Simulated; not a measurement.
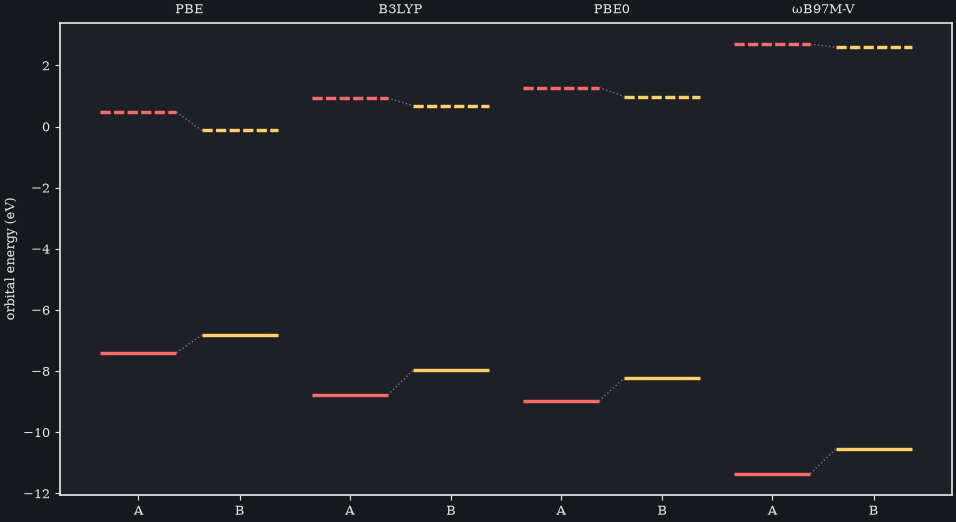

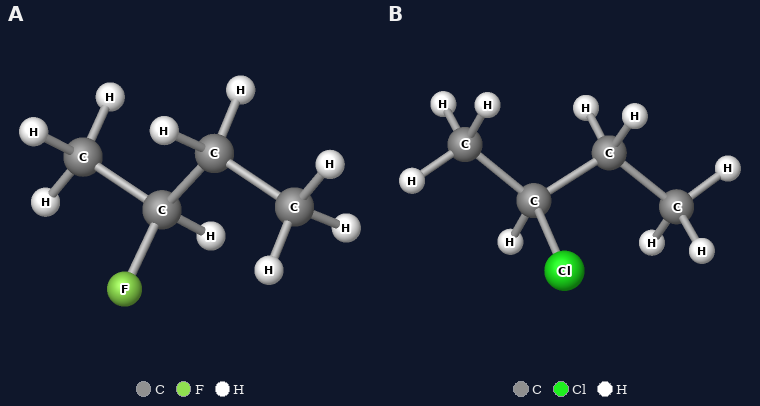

One change: A, C₄H₉F (SMILES CC[C@H](C)F), becomes B, C₄H₉Cl (SMILES CC[C@H](C)Cl). F on C is replaced by Cl. HOMO (solid) and LUMO (dashed) computed in def2-TZVPP at PBE0-D4/def2-TZVP geometries, both minima by their frequencies, gas phase. Empty levels above zero depend strongly on the basis.

What does the change do to HOMO and LUMO?

Answer. PBE: the HOMO rises by 0.58 eV, the LUMO falls by 0.60 eV, and the separation goes from 7.87 to 6.70 eV. B3LYP: the HOMO rises by 0.82 eV, the LUMO falls by 0.24 eV, and the separation goes from 9.72 to 8.66 eV. PBE0: the HOMO rises by 0.76 eV, the LUMO falls by 0.29 eV, and the separation goes from 10.26 to 9.21 eV. ωB97M-V: the HOMO rises by 0.81 eV, the LUMO falls by 0.10 eV, and the separation goes from 14.05 to 13.15 eV.

Do the functionals agree on the effect?

Answer. They agree on the direction for both levels; the HOMO shift lies between 0.58 and 0.82 eV and the LUMO shift between −0.60 and −0.10 eV, while the separations themselves differ by up to 6.5 eV between functionals.

Known limits of this run: one conformer of each flexible molecule.
